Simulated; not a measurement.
**KAg (built on the sites of a database entry of CsAu): cost and accuracy of phonon frequencies**

Wanted: the same phonon run on KAg (built on the sites of a database entry of CsAu) at several levels of theory.

Calculated with an electronic-structure code; DFT PBEsol, scalar-relativistic, plane waves, PAW, in the first sound run; inputs show where later runs differ.

The structure was built from a prototype and need not be the compound's stable phase.

### Step 1. Starting point

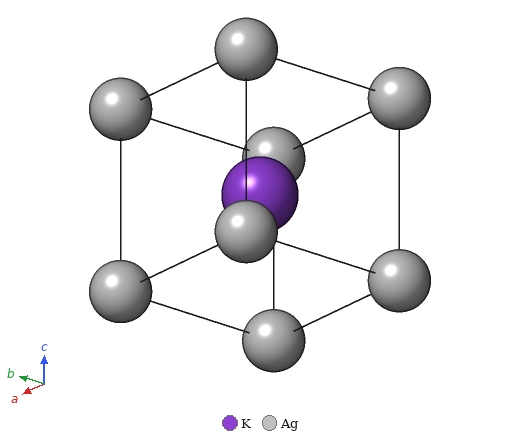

The starting structure, seen from a free direction (potassium purple, silver light grey). Some periodic images of atoms are drawn too.

Structure file:

```cif
data_structure
_symmetry_space_group_name_H-M 'P 1'
_symmetry_Int_Tables_number 1
_cell_length_a 3.8263
_cell_length_b 3.8263
_cell_length_c 3.8263
_cell_angle_alpha 90.000
_cell_angle_beta 90.000
_cell_angle_gamma 90.000
_cell_volume 56.02
loop_
_atom_site_label
_atom_site_type_symbol
_atom_site_fract_x
_atom_site_fract_y
_atom_site_fract_z
_atom_site_occupancy
K1 K 0.50000 0.50000 0.50000 1
Ag2 Ag 0.00000 0.00000 0.00000 1
```

### Step 2. Bringing the structure to rest, k-mesh 12×12×12

The cell and atoms are relaxed, since residual forces and stress would shift the frequencies.

Contents of input.yaml:

```yaml
crystal:
  lattice:
    - [3.82633, 0.0, 0.0]
    - [0.0, 3.82633, 0.0]
    - [0.0, 0.0, 3.82633]
  atoms:
    - { symbol: K, position: [0.5, 0.5, 0.5] }
    - { symbol: Ag, position: [0.0, 0.0, 0.0] }
kpoints:
  mp_grid: { grid: [12, 12, 12] }
hamiltonian:
  xc: pbesol
scf:
  occupations: { method: gaussian, width: 0.1 }
output:
  forces: true
  stress: true
  eigenvalues: true
  write_density: true
  write_potential: true
  elf: true
  volumetric_format: npy
relax:
  adjacent_minimum: "off"
  f_tol: 0.005
  max_steps: 80
  cell: { stress_tol: 0.05 }
```

Run with:

```
$ dft run input.yaml --threads 8 --pin off --max-ram 14336MiB --backend cpu --events-out ev --progress --plain --runs-dir out
```

Numbers of over 12 decimals in the logs are rounded to 6 here.

Log:

```text
Engine: dft, aarch64-unknown-linux-gnu
Pseudopotentials: kind: paw
Pseudopotential: K, paw, valence charge 9, recommended cutoff 420 eV (normal), K.paw
Pseudopotential: Ag, paw, valence charge 19, recommended cutoff 420 eV (normal), Ag.paw
Functional definition: PBEsol
  exchange = pbesol_x
  correlation = pbesol_c
Crystal: 2 atoms, lattice volume = 56.021 Å³
Basis set: ecut = 420 eV, 1045 PW (Γ), exchange–correlation on 54×54×54 points (8 copies of the dense FFT grid, shifted against one another)
Bands: 18, of which v1, the nominal top of the filled ones, is band 14 counted from 1 (13 counted from 0)
Symmetry: 48 space group operations
Space group: Pm-3m (ITA 221), of the structure as read, at distance tolerance 3.8e-5 Å
k-points: 84 of 1728
Non-local potential: K, projectors of the file, l = 0: 3, l = 1: 2, l = 2: 2
Non-local potential: Ag, projectors of the file, l = 0: 3, l = 1: 2, l = 2: 2, l = 3: 1
PAW form: soft (Blöchl's): semilocal exchange-correlation on the pseudo side does not see the compensation charge
PAW frozen core: K, regenerated for the run's functional, and the local potential with it (the file was generated under x = pbe(κ = 0.804, μ = 0.219515), c = pbe(β = 0.066725))
PAW frozen core: Ag, regenerated for the run's functional, and the local potential with it (the file was generated under x = pbe(κ = 0.804, μ = 0.219515), c = pbe(β = 0.066725))
PAW one-centre angular grid: K, 110 points (default); XC on 64 Gauss nodes
PAW one-centre angular grid: Ag, 590 points (default); XC on 64 Gauss nodes
Initial density: superposition of atomic densities (neutral atoms: chi_scale 0, normalization atom), corrected by the library's trained network
Initial wavefunctions: pseudopotential atomic-orbital guess
Functional: x = pbesol(κ = 0.804, μ = 0.123457), c = pbesol(β = 0.046)
SCF iter   1: F=—  HF=-9037.785280 eV  |F-HF|=—  |Δ(HF+E_count)|=         —  Δρ=4.03e-3  dr2=8.04e-3  ethr=1.77e-3  ⟨swp⟩=5.2  Hψ=7110  notcnv=0
preconditioner: auto → Kerker (q_TF=auto, 2.430 Å⁻¹)  [metal: Δε(μ)=0.050 eV  Ē_g=10.874 eV  σ=0.100 eV  W_gap=0.27  n_scr=18 (ndim 8)  ℏωp=21.0 eV  f_vac=0.000  D(μ)=0.33/eV (n_scr^D=0)]
SCF iter   2: F=—  HF=-9037.783567 eV  |F-HF|=—  |Δ(HF+E_count)|=   1.71e-3  Δρ=1.34e-3  dr2=6.76e-4  ethr=2.87e-5  ⟨swp⟩=2.0  Hψ=2622  notcnv=0
SCF iter   3: F=—  HF=-9037.783419 eV  |F-HF|=—  |Δ(HF+E_count)|=   1.48e-4  Δρ=5.44e-4  dr2=1.05e-4  ethr=2.41e-6  ⟨swp⟩=2.5  Hψ=2224  notcnv=0
SCF iter   4: F=—  HF=-9037.783404 eV  |F-HF|=—  |Δ(HF+E_count)|=   1.43e-5  Δρ=9.37e-5  dr2=5.96e-6  ethr=3.74e-7  ⟨swp⟩=2.0  Hψ=2312  notcnv=0
SCF iter   5: F=—  HF=-9037.783401 eV  |F-HF|=—  |Δ(HF+E_count)|=   2.89e-6  Δρ=3.10e-5  dr2=6.12e-7  ethr=2.13e-8  ⟨swp⟩=2.1  Hψ=1955  notcnv=0
SCF iter   6: F=-9037.783401 eV  HF=-9037.783401 eV  |F-HF|=9.21e-9  |Δ(HF+E_count)|=   7.85e-8  Δρ=7.63e-6  dr2=3.94e-8  ethr=3.57e-10  ⟨swp⟩=8.8  Hψ=9968  notcnv=0
SCF 1 converged in 6 iterations: F = -9037.783401 eV  dr2 = 3.94e-8
  greatest PAW one-centre occupation: 1.001 electrons in one spin orbital (limit 2), on the Ag atom at site 1 (counted from 0), in its partial waves of l = 0
relax step   1: F+E_penalty+E_count = -9037.78340128 eV  Δ(F+E_penalty+E_count) = +0.000e0 eV  max|allowed force component| = 2.360e-29 eV/Å  Δτ_max = 0.0000 Å  P = +2.236 GPa  Ω = 56.021 Å³  (6 SCF iters, dr2 threshold 1.00e-7 eV, accepted)
Crystal: 2 atoms, lattice volume = 59.044 Å³
Basis set: ecut = 420 eV, 1189 PW (Γ), exchange–correlation on 54×54×54 points (8 copies of the dense FFT grid, shifted against one another)
Initial density: handed on by an earlier stage of this run
Initial wavefunctions: those handed on with the density
iter 1 solved again at ethr=4.91e-5 eV; its pass at ethr=3.10e-3 eV (dr2=1.38e-2 eV) is discarded
SCF iter   1: F=—  HF=-9037.818729 eV  |F-HF|=—  |Δ(HF+E_count)|=         —  Δρ=3.79e-3  dr2=1.47e-2  ethr=4.91e-5  ⟨swp⟩=1.0  Hψ=8779  notcnv=0
preconditioner: auto → Kerker (q_TF=auto, 2.409 Å⁻¹)  [metal: Δε(μ)=0.089 eV  Ē_g=10.876 eV  σ=0.100 eV  W_gap=0.43  n_scr=18 (ndim 8)  ℏωp=20.5 eV  f_vac=0.004  D(μ)=0.37/eV (n_scr^D=0)]
SCF iter   2: F=—  HF=-9037.815195 eV  |F-HF|=—  |Δ(HF+E_count)|=   3.53e-3  Δρ=1.55e-3  dr2=2.19e-3  ethr=4.91e-5  ⟨swp⟩=2.0  Hψ=1921  notcnv=0
SCF iter   3: F=—  HF=-9037.814564 eV  |F-HF|=—  |Δ(HF+E_count)|=   6.31e-4  Δρ=7.54e-4  dr2=5.91e-4  ethr=7.81e-6  ⟨swp⟩=1.6  Hψ=1566  notcnv=0
SCF iter   4: F=—  HF=-9037.814359 eV  |F-HF|=—  |Δ(HF+E_count)|=   2.05e-4  Δρ=2.32e-4  dr2=3.62e-5  ethr=2.11e-6  ⟨swp⟩=2.0  Hψ=1979  notcnv=0
SCF iter   5: F=—  HF=-9037.814366 eV  |F-HF|=—  |Δ(HF+E_count)|=   6.03e-6  Δρ=1.04e-4  dr2=8.64e-6  ethr=1.29e-7  ⟨swp⟩=2.8  Hψ=2878  notcnv=0
SCF iter   6: F=—  HF=-9037.814364 eV  |F-HF|=—  |Δ(HF+E_count)|=   1.75e-6  Δρ=2.14e-5  dr2=3.51e-7  ethr=3.08e-8  ⟨swp⟩=2.0  Hψ=2016  notcnv=0
SCF iter   7: F=-9037.814364 eV  HF=-9037.814364 eV  |F-HF|=2.57e-9  |Δ(HF+E_count)|=   2.07e-9  Δρ=4.74e-6  dr2=1.66e-8  ethr=7.14e-10  ⟨swp⟩=8.0  Hψ=9208  notcnv=0
SCF 2 converged in 7 iterations: F = -9037.814364 eV  dr2 = 1.66e-8
relax step   2: F+E_penalty+E_count = -9037.81436375 eV  Δ(F+E_penalty+E_count) = -3.096e-2 eV  max|allowed force component| = 7.889e-31 eV/Å  Δτ_max = 0.0000 Å  P = +1.126 GPa  Ω = 59.044 Å³  energy of the carried Pulay correction = -2.678e-4 eV  (7 SCF iters, dr2 threshold 2.00e-7 eV, accepted)
Crystal: 2 atoms, lattice volume = 62.459 Å³
Basis set: ecut = 420 eV, 1213 PW (Γ), exchange–correlation on 54×54×54 points (8 copies of the dense FFT grid, shifted against one another)
iter 1 solved again at ethr=5.65e-5 eV; its pass at ethr=3.10e-3 eV (dr2=1.58e-2 eV) is discarded
SCF iter   1: F=—  HF=-9037.832652 eV  |F-HF|=—  |Δ(HF+E_count)|=         —  Δρ=3.90e-3  dr2=1.69e-2  ethr=5.65e-5  ⟨swp⟩=1.0  Hψ=8816  notcnv=0
preconditioner: auto → Kerker (q_TF=auto, 2.387 Å⁻¹)  [metal: Δε(μ)=0.069 eV  Ē_g=10.765 eV  σ=0.100 eV  W_gap=0.35  n_scr=18 (ndim 8)  ℏωp=19.9 eV  f_vac=0.009  D(μ)=0.38/eV (n_scr^D=0)]
SCF iter   2: F=—  HF=-9037.828599 eV  |F-HF|=—  |Δ(HF+E_count)|=   4.05e-3  Δρ=1.61e-3  dr2=2.62e-3  ethr=5.65e-5  ⟨swp⟩=2.0  Hψ=1920  notcnv=0
SCF iter   3: F=—  HF=-9037.827832 eV  |F-HF|=—  |Δ(HF+E_count)|=   7.67e-4  Δρ=7.78e-4  dr2=7.22e-4  ethr=9.36e-6  ⟨swp⟩=1.7  Hψ=1576  notcnv=0
SCF iter   4: F=—  HF=-9037.827572 eV  |F-HF|=—  |Δ(HF+E_count)|=   2.60e-4  Δρ=2.48e-4  dr2=4.70e-5  ethr=2.58e-6  ⟨swp⟩=2.0  Hψ=1977  notcnv=0
SCF iter   5: F=—  HF=-9037.827578 eV  |F-HF|=—  |Δ(HF+E_count)|=   5.59e-6  Δρ=1.13e-4  dr2=1.07e-5  ethr=1.68e-7  ⟨swp⟩=2.8  Hψ=2850  notcnv=0
SCF iter   6: F=—  HF=-9037.827576 eV  |F-HF|=—  |Δ(HF+E_count)|=   2.02e-6  Δρ=2.33e-5  dr2=4.52e-7  ethr=3.81e-8  ⟨swp⟩=2.0  Hψ=2016  notcnv=0
SCF iter   7: F=-9037.827576 eV  HF=-9037.827576 eV  |F-HF|=6.84e-10  |Δ(HF+E_count)|=   1.88e-8  Δρ=5.01e-6  dr2=1.99e-8  ethr=7.14e-10  ⟨swp⟩=8.1  Hψ=9329  notcnv=0
SCF 3 converged in 7 iterations: F = -9037.827576 eV  dr2 = 1.99e-8
relax step   3: F+E_penalty+E_count = -9037.82757565 eV  Δ(F+E_penalty+E_count) = -1.321e-2 eV  max|allowed force component| = 1.604e-29 eV/Å  Δτ_max = 0.0000 Å  P = +0.188 GPa  Ω = 62.459 Å³  energy of the carried Pulay correction = -5.539e-4 eV  (7 SCF iters, dr2 threshold 2.00e-7 eV, accepted)
[...]
relax step   4: F+E_penalty+E_count = -9037.82798816 eV  Δ(F+E_penalty+E_count) = -4.125e-4 eV  max|allowed force component| = 6.574e-31 eV/Å  Δτ_max = 0.0000 Å  P = +0.020 GPa  Ω = 63.191 Å³  energy of the carried Pulay correction = -6.131e-4 eV  (6 SCF iters, dr2 threshold 8.83e-8 eV, accepted)
Initial wavefunctions: pseudopotential atomic-orbital guess (no wavefunctions were taken with the density)
iter 1 solved again at ethr=3.15e-8 eV; its pass at ethr=3.10e-3 eV (dr2=8.82e-6 eV) is discarded
SCF iter   1: F=—  HF=-9037.828276 eV  |F-HF|=—  |Δ(HF+E_count)|=         —  Δρ=2.08e-4  dr2=1.87e-6  ethr=3.15e-8  ⟨swp⟩=3.1  Hψ=11472  notcnv=0
preconditioner: auto → Kerker (q_TF=auto, 2.382 Å⁻¹)  [metal: Δε(μ)=0.084 eV  Ē_g=10.672 eV  σ=0.100 eV  W_gap=0.41  n_scr=18 (ndim 8)  ℏωp=19.8 eV  f_vac=0.009  D(μ)=0.38/eV (n_scr^D=0)]
SCF iter   2: F=—  HF=-9037.828362 eV  |F-HF|=—  |Δ(HF+E_count)|=   8.69e-5  Δρ=1.03e-4  dr2=4.08e-7  ethr=6.67e-9  ⟨swp⟩=2.2  Hψ=2141  notcnv=0
SCF iter   3: F=—  HF=-9037.828391 eV  |F-HF|=—  |Δ(HF+E_count)|=   2.89e-5  Δρ=2.30e-5  dr2=2.46e-8  ethr=1.46e-9  ⟨swp⟩=2.9  Hψ=2674  notcnv=0
SCF iter   4: F=—  HF=-9037.828393 eV  |F-HF|=—  |Δ(HF+E_count)|=   1.31e-6  Δρ=1.06e-6  dr2=4.15e-10  ethr=8.80e-11  ⟨swp⟩=2.0  Hψ=2688  notcnv=0
SCF iter   5: F=—  HF=-9037.828393 eV  |F-HF|=—  |Δ(HF+E_count)|=   1.92e-9  Δρ=2.31e-7  dr2=5.14e-11  ethr=1.48e-12  ⟨swp⟩=2.2  Hψ=2241  notcnv=0
SCF iter   6: F=-9037.828393 eV  HF=-9037.828393 eV  |F-HF|=0.00e0  |Δ(HF+E_count)|=  1.64e-11  Δρ=6.63e-8  dr2=4.39e-12  ethr=1.00e-12  ⟨swp⟩=4.9  Hψ=5970  notcnv=0
SCF 5 converged in 6 iterations: F = -9037.828393 eV  dr2 = 4.39e-12
relax step   5: F+E_penalty+E_count = -9037.82839270 eV  Δ(F+E_penalty+E_count) = -4.045e-4 eV  max|allowed force component| = 1.972e-30 eV/Å  Δτ_max = 0.0000 Å  P = +0.015 GPa  Ω = 63.191 Å³  stress off target by 1.47e-2 GPa  SCF on the basis re-selected at this cell (its energy is not comparable with the rows above)  (6 SCF iters)
basis re-selected at this cell: Δ(F+E_penalty+E_count) = -4.045e-4 eV, ΔP = -0.006 GPa vs the last step (what re-selecting the basis moved, of the pressure what is left beyond the Pulay correction that the steps carried, after the strain that the cell walked since its last selection, with what the two solves' SCF thresholds leave and, on support functions, any second-order correction that the steps lacked; it is no m [...]
SCF converged after 6 iterations
Free energy (F): -9037.828393 eV
Harris-Foulkes:  -9037.828393 eV  (|F-HF|=0.00e0)
Internal energy: -9037.826513 eV  (E = F + TS)
E sigma→0 (E₀):  -9037.827453 eV
Entropy (-TS):   -0.001879 eV (-0.940 meV/atom)
Fermi energy:    6.700996 eV
--- Per-component energies (eV) ---
  E_band       = -512.446178
  E_kinetic    = 782.834345
  E_local      = -3930.924864  (includes V_loc(G=0)·N_el)
  E_nonlocal   = 96.745067
  E_hartree    = 1689.543259
  E_xc         = -315.817976
  E_vxc        = -396.178610  (∫ρ·V_xc dr)
  E_paw        = -4597.994559  (= ΣΔE_a)
  E_vpaw       = -444.008821  (= ΣTr[D̂ρ^β])
  E_aug_tail   = 0.000289  (compensation charges beyond the density's cutoff)
  E_ewald      = -2762.642699
  E_core_change = 0.430624  (= ΣΔE_core)
  E_smearing   = -0.001879  (= −TS)
  E_closure    = 0.000000  (closes the sum)
  Σ components = -9037.828393   (vs F -9037.828393, Δ=0.00e0)
--- Forces (eV/Å), atoms counted from 1 ---
  atom   1  K     -0.00000000     0.00000000     0.00000000
  atom   2  Ag    -0.00000000     0.00000000    -0.00000000
  max |Σ_I F_I| component: 4.47e-30 eV/Å
--- Stress (GPa, compression-positive) ---
        0.014711       0.000000       0.000000
        0.000000       0.014711       0.000000
        0.000000       0.000000       0.014711
  P = ⅓ Tr σ = 0.0147 GPa (0.147 kbar)
--- Band table (eV; the first three rows and the last of 84) ---
  k-point 0: bands = [... 10 lower, 2.8180, 2.9742, 2.9742, 2.9742, 10.9489, 10.9489, 12.6282, 12.6282]
  k-point 1: bands = [... 10 lower, 2.8990, 2.9686, 2.9686, 2.9758, 10.6471, 10.9633, 12.5167, 12.5167]
  k-point 2: bands = [... 10 lower, 2.9532, 2.9532, 2.9800, 3.1446, 9.8467, 11.0041, 12.2612, 12.2612]
  k-point 83: bands = [... 10 lower, 2.7596, 3.1630, 3.1630, 8.1504, 8.1504, 8.1504, 8.4286, 13.1944]
--- Relaxed structure (4 steps of the walk, 4 accepted, 1 SCFs on fresh bases) ---
  F+E_penalty+E_count = -9037.82839270 eV   max|allowed force component| = 1.972e-30 eV/Å   (the final SCF, on the basis selected at the relaxed cell)
  cell:  # Å, volume = 63.1914 Å³
    - [3.983082, 0, 0]
    - [0, 3.983082, 0]
    - [0, 0, 3.983082]
  atoms:
    - { symbol: K, position: [0.5, 0.5, 0.5] }
    - { symbol: Ag, position: [0, 0, 0] }
```

It took 3.4 s on 8 threads of Arm Neoverse V2, shared host; peak memory 0.46 GiB; 23 s of CPU time.

The steps of the relaxation:

```tsv
step	energy less that of the first step (eV)	largest force component (eV/Å)	pressure (GPa)	volume (Å³)
1	0.0000	0.0000	2.24	56.02
2	-0.0310	0.0000	1.13	59.04
3	-0.0442	0.0000	0.19	62.46
4	-0.0446	0.0000	0.02	63.19
5*	-0.0450	0.0000	0.01	63.19
```

Relaxation steps marked * repeat the geometry before them on a plane-wave basis chosen anew for their cell, so energy and pressure can jump there.

The run keeps the 48 symmetry operations that it works with, so distortions that break them were not tested.

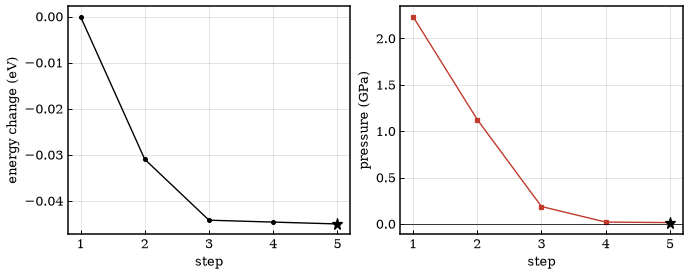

Energy and pressure along the relaxation. Stars mark steps on a basis chosen anew.

```tsv
conventional cell, symmetrised	before	after	change
a (Å)	3.826	3.983	+4.1 %
b (Å)	3.826	3.983	+4.1 %
c (Å)	3.826	3.983	+4.1 %
volume (Å³/atom)	28.01	31.60	+12.8 %
```

Final coordinates:

```xyz
2
Lattice="3.9831 0.0000 0.0000 0.0000 3.9831 0.0000 0.0000 0.0000 3.9831" Properties=species:S:1:pos:R:3 pbc="T T T"
K     1.9915    1.9915    1.9915
Ag    0.0000    0.0000    0.0000
```

This step gave:

| Item | Value |
| --- | --- |
| pressure | 0.01471 GPa |
| volume per atom | 31.60 Å³ |
| gap on the k-mesh | 0 eV |

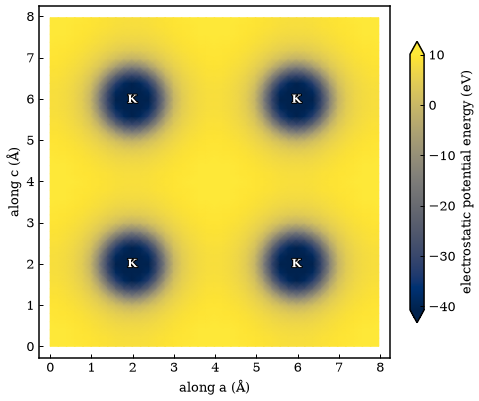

Electrostatic potential energy in the ac plane at fractional y = 0.500, with atoms of K within 0.2 Å of it. With pseudopotentials it is smooth inside the atoms' cores, unlike the true potential.

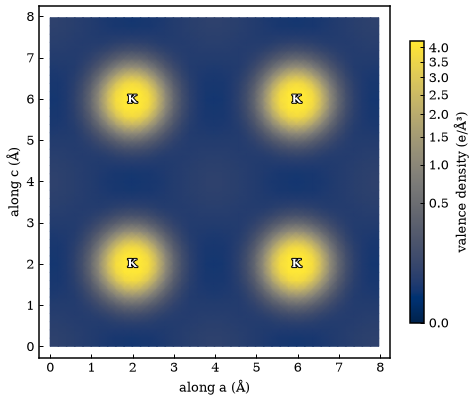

Valence density in the ac plane at fractional y = 0.500, with atoms of K within 0.2 Å of it. It is the smooth field of the valence electrons, not physical close to the nuclei. The colour scale is stretched toward low values.

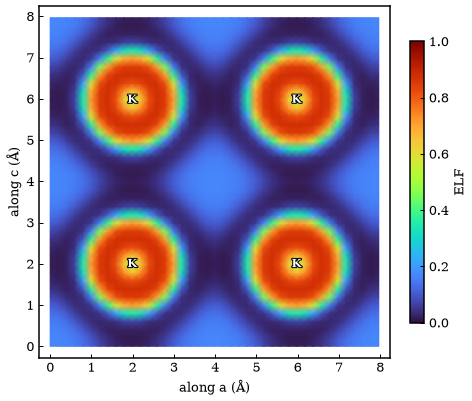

ELF in the ac plane at fractional y = 0.500, with atoms of K within 0.2 Å of it. It is the smooth field of the valence electrons, not physical close to the nuclei.

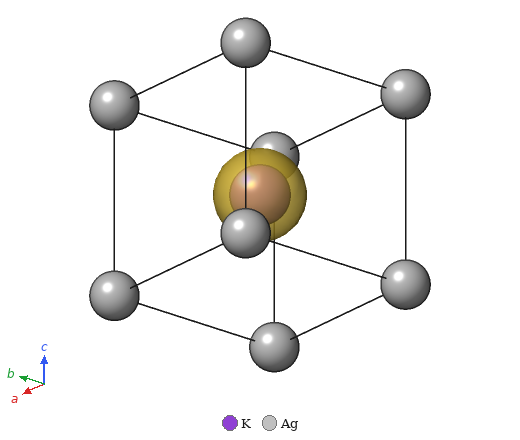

Surface of ELF = 0.8.

In this step the volume went from 28.01 to 31.60 Å³/atom.

### Step 3. Bringing the structure to rest, k-mesh 10×10×10

The relaxation is repeated from its end, on the mesh and smearing that suit the cell and gap now reached.

input.yaml, the sections that differ from step 2:

```yaml
crystal:
  lattice:
    - [3.9830817491, 0.0, 0.0]
    - [0.0, 3.9830817491, 0.0]
    - [0.0, 0.0, 3.9830817491]
  atoms:
    - { symbol: K, position: [0.5, 0.5, 0.5] }
    - { symbol: Ag, position: [0.0, 0.0, 0.0] }
kpoints:
  mp_grid: { grid: [10, 10, 10] }
# hamiltonian, scf, output, relax: as in step 2
```

Log:

```text
[...]
Crystal: 2 atoms, lattice volume = 63.191 Å³
Basis set: ecut = 420 eV, 1237 PW (Γ), exchange–correlation on 54×54×54 points (8 copies of the dense FFT grid, shifted against one another)
Bands: 18, of which v1, the nominal top of the filled ones, is band 14 counted from 1 (13 counted from 0)
Symmetry: 48 space group operations
[...]
k-points: 56 of 1000
[...]
k-point 55: bands = [... 10 lower, 2.7601, 3.1636, 3.1636, 8.1505, 8.1505, 8.1505, 8.4289, 13.1945]
--- Relaxed structure (1 steps of the walk, 1 accepted, 1 SCFs on fresh bases) ---
[...]
cell:  # Å, volume = 63.1914 Å³
    - [3.9830817491, 0.0, 0.0]
    - [0.0, 3.9830817491, 0.0]
    - [0.0, 0.0, 3.9830817491]
  atoms:
    - { symbol: K, position: [0.5, 0.5, 0.5] }
    - { symbol: Ag, position: [0.0, 0.0, 0.0] }
[key lines of the parts left out:]
SCF converged after 6 iterations
Free energy (F): -9037.830731 eV
Fermi energy:    6.690046 eV
P = ⅓ Tr σ = 0.0105 GPa (0.105 kbar)
```

It took 1.2 s on 8 threads; peak memory 0.41 GiB; 7.3 s of CPU time.

Little changed from the start: no atom moved by 0.005 Å and no cell edge by 0.1 %.

This step gave:

- pressure: 0.01054 GPa

In this step the volume went from 31.60 to 31.60 Å³/atom.

### Step 4. Tight relaxation

Phonons need a cell at rest on their own settings, so the relaxation is repeated with tight tolerances on forces and stress, using the mesh and the filling of the phonon run that follows.

input.yaml, the sections that differ from step 3:

```yaml
scf:
  occupations: { method: methfessel_paxton, width: 0.2 }
output:
  forces: true
  stress: true
  eigenvalues: true
relax:
  adjacent_minimum: "off"
  f_tol: 0.001
  max_steps: 60
  cell: { stress_tol: 0.01 }
# crystal, kpoints, hamiltonian: as in step 3
```

Log:

```text
[...]
Crystal: 2 atoms, lattice volume = 63.191 Å³
Basis set: ecut = 420 eV, 1237 PW (Γ), exchange–correlation on 54×54×54 points (8 copies of the dense FFT grid, shifted against one another)
Bands: 18, of which v1, the nominal top of the filled ones, is band 14 counted from 1 (13 counted from 0)
Symmetry: 48 space group operations
[...]
k-points: 56 of 1000
[...]
k-point 55: bands = [... 10 lower, 2.7605, 3.1640, 3.1640, 8.1506, 8.1506, 8.1506, 8.4291, 13.1946]
--- Relaxed structure (1 steps of the walk, 1 accepted, 1 SCFs on fresh bases) ---
[...]
cell:  # Å, volume = 63.1914 Å³
    - [3.9830817491, 0.0, 0.0]
    - [0.0, 3.9830817491, 0.0]
    - [0.0, 0.0, 3.9830817491]
  atoms:
    - { symbol: K, position: [0.5, 0.5, 0.5] }
    - { symbol: Ag, position: [0.0, 0.0, 0.0] }
[key lines of the parts left out:]
SCF converged after 6 iterations
Free energy (F): -9037.829768 eV
Fermi energy:    6.683354 eV
P = ⅓ Tr σ = 0.0089 GPa (0.089 kbar)
```

The job ended after 1.2 s (8 threads; peak memory 0.41 GiB; 7 s of CPU time).

Little changed from the start: no atom moved by 0.005 Å and no cell edge by 0.1 %.

Numbers from this step:

- pressure: 0.008920 GPa

The forces vanish by symmetry and the pressure is 0.009 GPa, within the tolerances set. The cell now holds 31.60 Å³/atom.

[end of part 1 of 4]

[Logs are printed without paths, hosts, clocks, repeated set-up lines and the standing remarks that a program may print on its own settings, such as how far it seeks lower states.]

[Hosts, paths, dates, database ids (printed as entryN), source tags and the programs' standing remarks are cut or masked in the printed files.]
